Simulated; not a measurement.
# Cu2W: one candidate of a structure search

Where does this trial cell of Cu2W go when cell and atoms are let free?

Method: DFT PBE, scalar-relativistic, plane waves, PAW.

## 1. Starting point

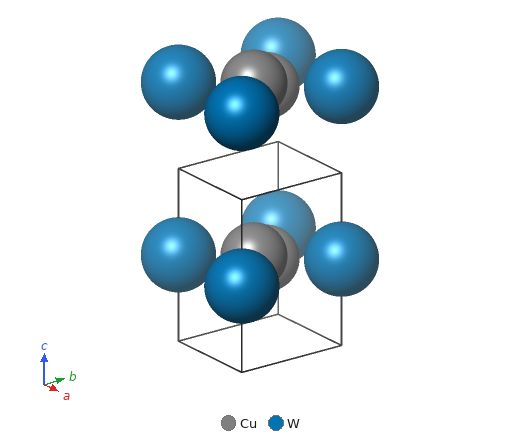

Start, viewed slightly off an axis; copper grey, tungsten blue. 1×1×2 cells are drawn. Atoms on the faces are drawn again on the opposite ones.

Structure file:

```
Cu W
1.0
     3.65302    0.00000    0.00000
    -1.82651    3.16361    0.00000
     0.00000    0.00000    3.92011
Cu W
2 1
Direct
  0.33333 0.66667 0.43709
  0.66667 0.33333 0.56291
  0.00000 0.00000 0.50000
```

A structure generator made this guess: random cell by space group and Wyckoff sites (P-3m1, No. 164). The dimensions are guesses.

## 2. Probe: one point on a coarse mesh

input.yaml reads:

```yaml
crystal:
  lattice:
    - [3.65301744, 0.0, 0.0]
    - [-1.82650872, 3.1636059, 0.0]
    - [0.0, 0.0, 3.9201145]
  atoms:
    - { symbol: Cu, position: [0.33333333, 0.66666667, 0.43708811] }
    - { symbol: Cu, position: [0.66666667, 0.33333333, 0.56291189] }
    - { symbol: W, position: [0.0, 0.0, 0.5] }
basis:
  ecutwfc: 420
kpoints:
  mp_grid: { grid: [6, 6, 4] }
hamiltonian:
  xc: pbe
scf:
  occupations: { method: gaussian, width: 0.1 }
  lower_state_search: "off"
output:
  forces: true
  stress: true
  eigenvalues: true
```

Command:

```sh
$ dft run input.yaml --threads 1 --pin off --max-ram 2560MiB --backend cpu --events-out ev --progress --plain --runs-dir out
```

The log of the run, cut to the lines that bear on the results:

```text
Warning: RAYON_NUM_THREADS=1 ignored (pool sized by the plan → 1); use --threads N
[...]
Pseudopotentials: kind: paw
Pseudopotential: Cu, paw, valence charge 19, recommended cutoff 420 eV (normal), Cu.paw
Pseudopotential: W, paw, valence charge 14, recommended cutoff 420 eV (normal), W.paw
Functional definition: PBE
[...]
Crystal: 3 atoms, lattice volume = 45.304 Å³
Basis set: ecut = 420 eV, 877 PW (Γ), exchange–correlation on 50×50×54 points (8 copies of the dense FFT grid, shifted against one another)
Bands: 32, of which v1, the nominal top of the filled ones, is band 26 counted from 1 (25 counted from 0)
Symmetry: 12 space group operations
Space group: P-3m1 (ITA 164), of the structure as read, at distance tolerance 3.6e-5 Å
[...]
SCF iter   9: F=-23624.006081 eV  HF=-23624.006081 eV  |F-HF|=6.76e-9  |Δ(HF+E_count)|=   2.31e-8  Δρ=4.88e-6  dr2=8.87e-9  ethr=1.92e-10  ⟨swp⟩=9.4  Hψ=3415  notcnv=0
[...]
SCF converged after 9 iterations
Free energy (F): -23624.006081 eV
[...]
E sigma→0 (E₀):  -23623.996318 eV
Entropy (-TS):   -0.019527 eV (-6.509 meV/atom)
Fermi energy:    16.086276 eV
[...]
--- Forces (eV/Å), atoms counted from 1 ---
  atom   1  Cu    -0.00000000     0.00000000    -3.38602535
  atom   2  Cu     0.00000000    -0.00000000     3.38602535
  atom   3  W     -0.00000000    -0.00000000     0.00000000
[...]
--- Stress (GPa, compression-positive) ---
      156.435291       0.000000       0.000000
       -0.000000     156.435291      -0.000000
        0.000000      -0.000000      -2.815104
  P = ⅓ Tr σ = 103.3518 GPa (1033.518 kbar)
--- Band table (eV; the first three rows and the last of 24) ---
[...]
```

It took 3.9 s on 1 thread of Arm Neoverse N1, shared host; peak memory 0.32 GiB.

From the probe: pressure 103.4 GPa, largest force 3.39 eV/Å, gap on this mesh none (metal). A guess like this is first relaxed loosely on the coarse mesh.

(Continued in part 2 of 3.)
